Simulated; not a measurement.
**Be3Al: single-point calculation**

Be3Al (4 atoms in the cell), computed with DFT PBE, scalar-relativistic, plane waves, PAW, no spin polarisation.

The structure was built on a prototype by a generator; it need not be a known phase. It belongs to a series of runs on one base structure; here: the structure that the rattled TiAl3 (D0_22) type (I4/mmm, No. 139) fell into. Figures and captions count atoms from 1; the log counts them from 0 in places.

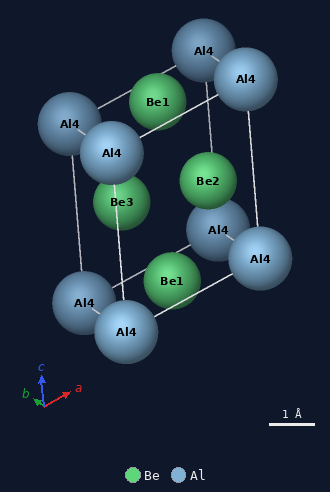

The structure as given in the input (spheres-only view of the cell of the calculation, seen slightly off an axis; atoms are numbered from 1 in the order of the input).

**The input**
```yaml
crystal:
  lattice:
    - [3.447438268, 0.0, 0.0]
    - [0.0526707684, 3.5990175195, 0.0]
    - [1.6898500014, 1.2164852579, 3.4455009784]
  atoms:
    - { symbol: Be, position: [0.5, 0.5, 0.0] }
    - { symbol: Be, position: [0.7565842762, 0.2937712251, 0.4870179009] }
    - { symbol: Be, position: [0.2434157238, 0.7062287749, 0.5129820991] }
    - { symbol: Al, position: [0.0, 0.0, 0.0] }
basis:
  ecutwfc: 420
kpoints:
  mp_grid: { grid: [6, 6, 6] }
hamiltonian:
  xc: pbe
scf:
  occupations: { method: gaussian, width: 0.1 }
  lower_state_search: "off"
output:
  forces: true
  stress: true
  eigenvalues: true
```

Command:
```bash
dft run input.yaml --threads 1 --pin off --max-ram 2560MiB --backend cpu --events-out ev --progress --plain --runs-dir out
```

**Output**
```
Engine: dft, aarch64-unknown-linux-gnu
Pseudopotentials: kind: paw
Pseudopotential: Be, paw, valence charge 2, recommended cutoff 420 eV (normal), Be.paw
Pseudopotential: Al, paw, valence charge 3, recommended cutoff 420 eV (normal), Al.paw
Functional definition: PBE
  parameter kappa = 0.804
  parameter beta = 0.06672455060314922
  exchange = pbe_x(kappa = kappa, mu = beta*pi^2/3)
  correlation = pbe_c(beta = beta)
Crystal: 4 atoms, lattice volume = 42.750 Å³
Basis set: ecut = 420 eV, 843 PW (Γ), exchange–correlation on 48×50×54 points (8 copies of the dense FFT grid, shifted against one another)
Bands: 9, of which v1, the nominal top of the filled ones, is band 5 counted from 1 (4 counted from 0)
Symmetry: 2 space group operations
Space group: P-1 (ITA 2), of the structure as read, at distance tolerance 3.5e-5 Å
k-points: 112 of 216
Non-local potential: Be, projectors of the file, l = 0: 2, l = 1: 2, l = 2: 1
Non-local potential: Al, projectors of the file, l = 0: 2, l = 1: 2, l = 2: 1
PAW form: soft (Blöchl's): semilocal exchange-correlation on the pseudo side does not see the compensation charge
PAW one-centre angular grid: Be, 110 points (default); XC on 64 Gauss nodes
PAW one-centre angular grid: Al, 110 points (default); XC on 64 Gauss nodes
Initial density: superposition of atomic densities (neutral atoms: chi_scale 0, normalization atom), corrected by the library's trained network
Initial wavefunctions: pseudopotential atomic-orbital guess
Functional: x = pbe(κ = 0.804, μ = 0.2195149727645171), c = pbe(β = 0.06672455060314922)
SCF iter   1: F=—  HF=-814.696991 eV  |F-HF|=—  |Δ(HF+E_count)|=         —  Δρ=2.70e-3  dr2=3.39e-3  ethr=1.77e-3  ⟨swp⟩=5.1  Hψ=7514  notcnv=0
preconditioner: auto → none  [metal: Δε(μ)=0.069 eV  Ē_g=8.256 eV  σ=0.100 eV  W_gap=0.35  n_scr=8 (ndim 8)  ℏωp=17.0 eV  f_vac=0.000  D(μ)=0.77/eV (n_scr^D=0)  sad-step TF]
SCF iter   2: F=—  HF=-814.696424 eV  |F-HF|=—  |Δ(HF+E_count)|=   5.67e-4  Δρ=1.65e-3  dr2=1.24e-3  ethr=3.76e-5  ⟨swp⟩=1.0  Hψ=1904  notcnv=0
SCF iter   3: F=—  HF=-814.696161 eV  |F-HF|=—  |Δ(HF+E_count)|=   2.63e-4  Δρ=1.00e-4  dr2=9.26e-6  ethr=1.37e-5  ⟨swp⟩=1.7  Hψ=1216  notcnv=0
SCF iter   4: F=—  HF=-814.696156 eV  |F-HF|=—  |Δ(HF+E_count)|=   5.19e-6  Δρ=2.84e-5  dr2=4.24e-7  ethr=1.03e-7  ⟨swp⟩=2.1  Hψ=1442  notcnv=0
iter 5 did not close the SCF: its close was put off for the readings that it lacked (scf_convergence_deferred on its scf_iter line)
SCF iter   5: F=-814.696155 eV  HF=-814.696155 eV  |F-HF|=4.00e-8  |Δ(HF+E_count)|=   2.81e-7  Δρ=8.54e-6  dr2=4.78e-8  ethr=4.71e-9  ⟨swp⟩=2.5  Hψ=1463  notcnv=0
SCF iter   6: F=-814.696155 eV  HF=-814.696155 eV  |F-HF|=1.57e-9  |Δ(HF+E_count)|=   2.28e-8  Δρ=1.96e-6  dr2=2.70e-9  ethr=5.31e-10  ⟨swp⟩=3.2  Hψ=4038  notcnv=0
SCF 1 converged in 6 iterations: F = -814.696155 eV  dr2 = 2.70e-9
  greatest PAW one-centre occupation: 0.438 electrons in one spin orbital (limit 2), on the Al atom at site 3 (counted from 0), in its partial waves of l = 0
```

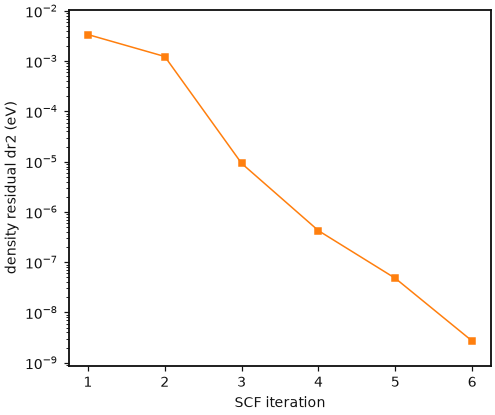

Convergence of the self-consistent field: density residual dr2 against the SCF iteration. The residual falls at every step.

```
SCF converged after 6 iterations
Free energy (F): -814.696155 eV
Harris-Foulkes:  -814.696155 eV  (|F-HF|=1.57e-9)
Internal energy: -814.692257 eV  (E = F + TS)
E sigma→0 (E₀):  -814.694206 eV
Entropy (-TS):   -0.003899 eV (-0.975 meV/atom)
Fermi energy:    7.454569 eV
--- Per-component energies (eV) ---
  E_band       = 26.134389
  E_kinetic    = 82.160542
  E_local      = 16.114905  (includes V_loc(G=0)·N_el)
  E_nonlocal   = 24.277528
  E_hartree    = 0.652052
  E_xc         = -97.705688
  E_vxc        = -89.613417  (∫ρ·V_xc dr)
  E_paw        = -646.232587  (= ΣΔE_a)
  E_vpaw       = -8.109235  (= ΣTr[D̂ρ^β])
  E_aug_tail   = -0.000004  (compensation charges beyond the density's cutoff)
  E_ewald      = -193.959005
  E_smearing   = -0.003899  (= −TS)
  E_closure    = -0.000000  (closes the sum)
  Σ components = -814.696155   (vs F -814.696155, Δ=0.00e0)
--- Forces (eV/Å), atoms counted from 1 ---
  atom   1  Be     0.00000000     0.00000000     0.00000000
  atom   2  Be     0.00553230    -0.00225035     0.01586268
  atom   3  Be    -0.00553230     0.00225035    -0.01586268
  atom   4  Al     0.00000000     0.00000000     0.00000000
  max |Σ_I F_I| component: 0.00e0 eV/Å
--- Stress (GPa, compression-positive) ---
        0.169279      -0.652273       1.065353
       -0.652273       1.119687       0.380604
        1.065353       0.380604      -1.161533
  P = ⅓ Tr σ = 0.0425 GPa (0.425 kbar)
--- Band table (eV; the first three rows and the last of 112) ---
  k-point 0: bands = ["-3.4693", "5.3978", "7.0995", "7.3412", "8.1847", "8.7188", "9.2197", "9.8618", "10.7753"]
  k-point 1: bands = ["-3.1789", "3.6708", "6.0366", "6.8009", "8.6605", "9.2925", "10.4978", "10.7303", "11.9533"]
  k-point 2: bands = ["-2.3212", "1.2736", "5.2855", "5.8304", "8.8413", "9.7740", "11.0112", "13.5033", "15.3190"]
  k-point 111: bands = ["1.4282", "1.7242", "2.7037", "3.7731", "5.0290", "7.2624", "9.7810", "10.7603", "14.8731"]
```

**Results in brief**

```tsv
quantity	value
outcome	converged
space group (tolerance 0.01 Å)	P-1 (2)
electrons treated	9
free energy	−814.6962 eV
Fermi energy	7.455 eV
gap on the k-point mesh	none (metallic)
pressure	0.04 GPa
largest force (length of the vector)	0.017 eV/Å
hardware	1 thread of Arm Neoverse V2, 24 GiB of memory available, shared host
wall time	2.4 s
peak memory	0.31 GiB
```
